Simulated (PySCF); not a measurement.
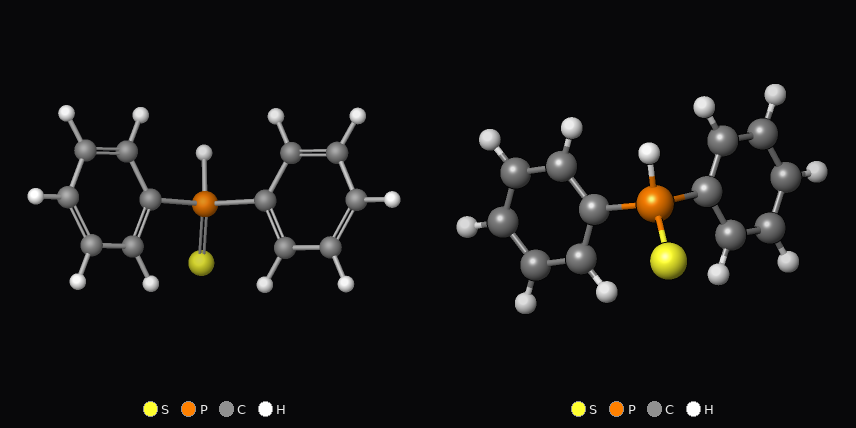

Both panels show the same species.

Computed geometry: GFN2-xTB optimisation. No frequency run is at hand to confirm it as a minimum.

Describe the molecule.

It has 25 atoms: 12 carbon, 11 hydrogen, 1 phosphorus and 1 sulfur (C₁₂H₁₁PS). As SMILES it reads `S=[PH](c1ccccc1)c1ccccc1`. Independent rings (smallest set): 2 of 6 members, 2 of them aromatic. This geometry has Cs symmetry. Coordination: 1 P tetrahedral; 12 C trigonal planar.

More results for the same structure follow; atom numbers are the same in all pictures, views and colours differ.

**Geometry**

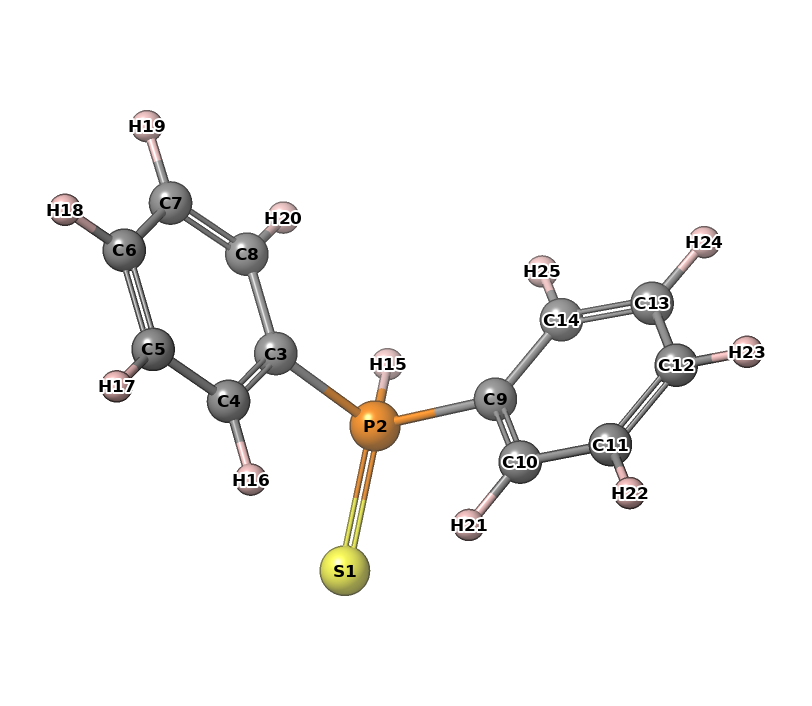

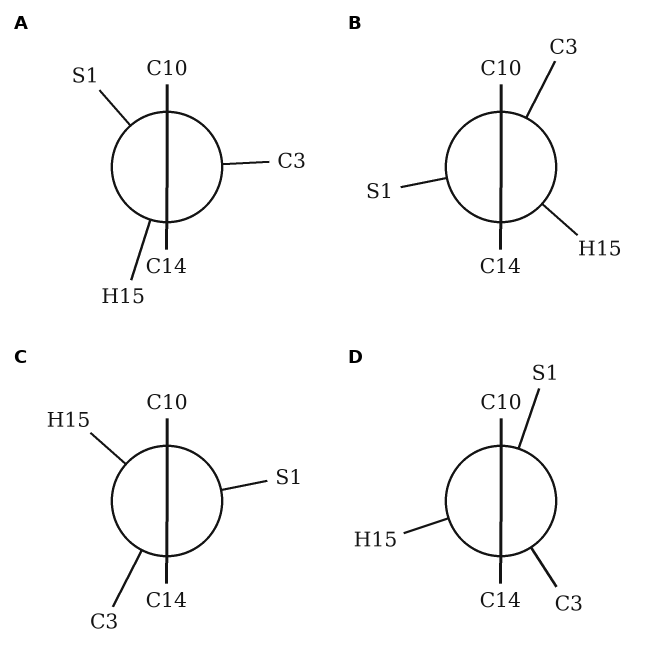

Atoms fade into the background with distance from the viewer. Bonds that would overlap in a projection are set slightly apart. No frequency run is at hand to confirm it as a minimum.

> Which Newman projection shows the view along C9–P2, with C9 in front?

A. The torsion angle C10–C9–P2–S1 is −41°, synclinal (gauche).

**Electronic properties**

No frequency run is at hand to confirm it as a minimum. Level of theory: KT3/pcSseg-1, gas phase (PySCF 2.14.0).

Computed properties:

- dipole moment: 4.52 D
- HOMO energy (Kohn–Sham orbital): −5.40 eV
- LUMO energy (Kohn–Sham orbital): −2.07 eV
- HOMO–LUMO gap: 3.32 eV

**NMR shielding**

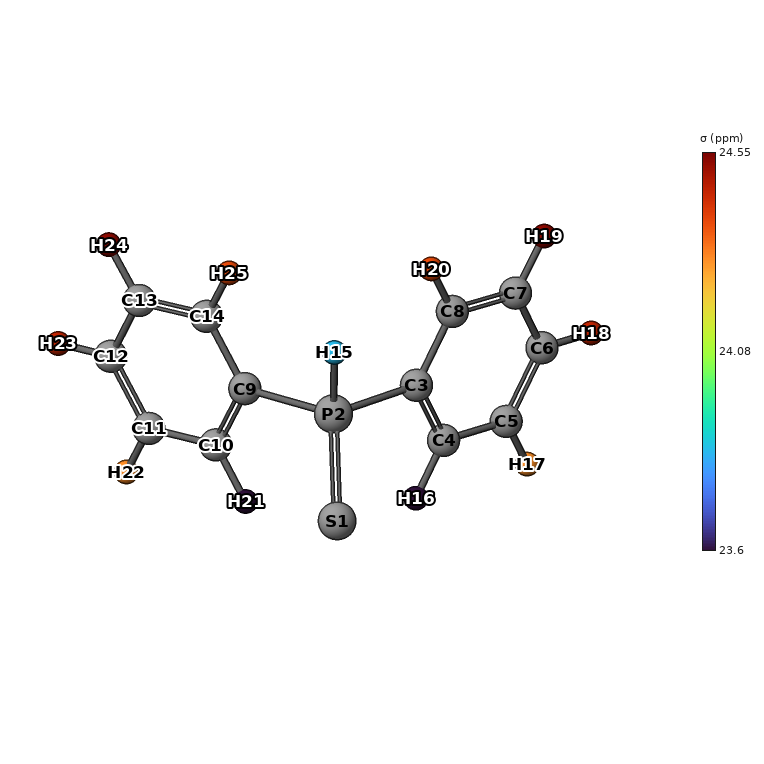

Atoms are coloured by their isotropic NMR shieldings (H only, the others grey). No frequency run is at hand to confirm it as a minimum. Properties computed with GIAO KT3/pcSseg-1 NMR shielding, non-relativistic, gas phase (PySCF 2.14.0).

List the isotropic NMR shieldings of the H atoms.

```json
{"atom": "H15", "σ (ppm)": "23.84"}
{"atom": "H16", "σ (ppm)": "23.60"}
{"atom": "H17", "σ (ppm)": "24.29"}
{"atom": "H18", "σ (ppm)": "24.45"}
{"atom": "H19", "σ (ppm)": "24.53"}
{"atom": "H20", "σ (ppm)": "24.38"}
{"atom": "H21", "σ (ppm)": "23.60"}
{"atom": "H22", "σ (ppm)": "24.29"}
{"atom": "H23", "σ (ppm)": "24.45"}
{"atom": "H24", "σ (ppm)": "24.53"}
{"atom": "H25", "σ (ppm)": "24.38"}
```

**Ring current**

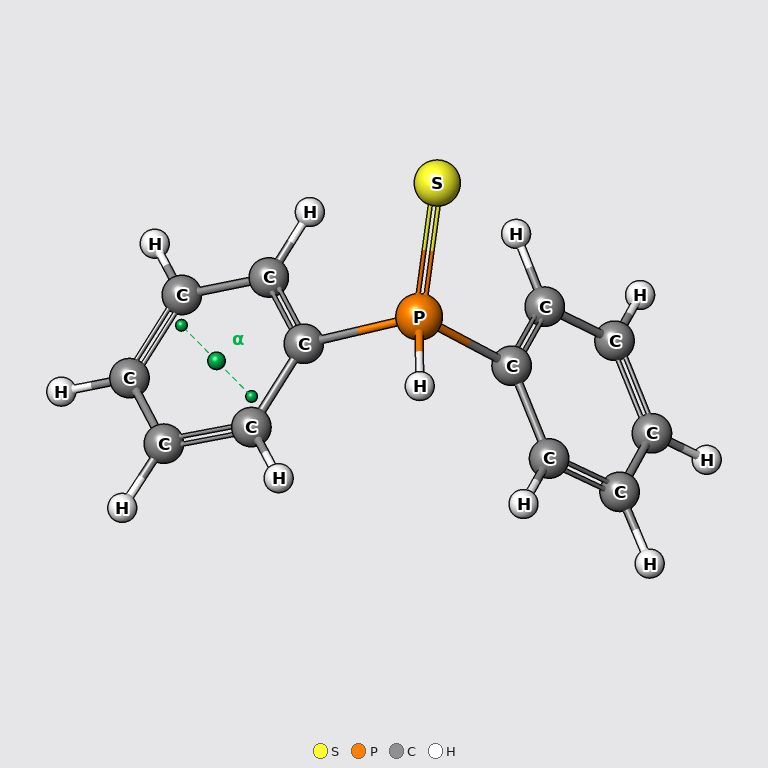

The small points mark where nucleus-independent chemical shifts (NICS) were computed: at the centre of each lettered ring and 1 Å above and below it. No frequency run is at hand to confirm it as a minimum. Level of theory: GIAO KT3/pcSseg-1 NMR shielding, non-relativistic, gas phase (PySCF 2.14.0).

Give NICS(0), NICS(1) and the out-of-plane component NICS(1)zz for each ring (means of the two sides).

| ring | members | NICS(0) | NICS(1) | NICS(1)zz |
| --- | --- | --- | --- | --- |
| α | C6 | −8.5 | −11.0 | −26.8 |

Values in ppm.

> What do the values say about the ring currents?

Ring α: diatropic, as in an aromatic ring. NICS is one index among several.

The geometry is semi-empirical. Around P such bond lengths and angles can be off by a tenth of an ångström or more and by several degrees, and values that hang on the shape move with them.

The KT3/pcSseg-1 NMR shielding run behind this (25 atoms in its input) took 23 s on one thread of Arm Neoverse V1, with a peak memory of 0.53 GiB. The host was shared with other jobs.
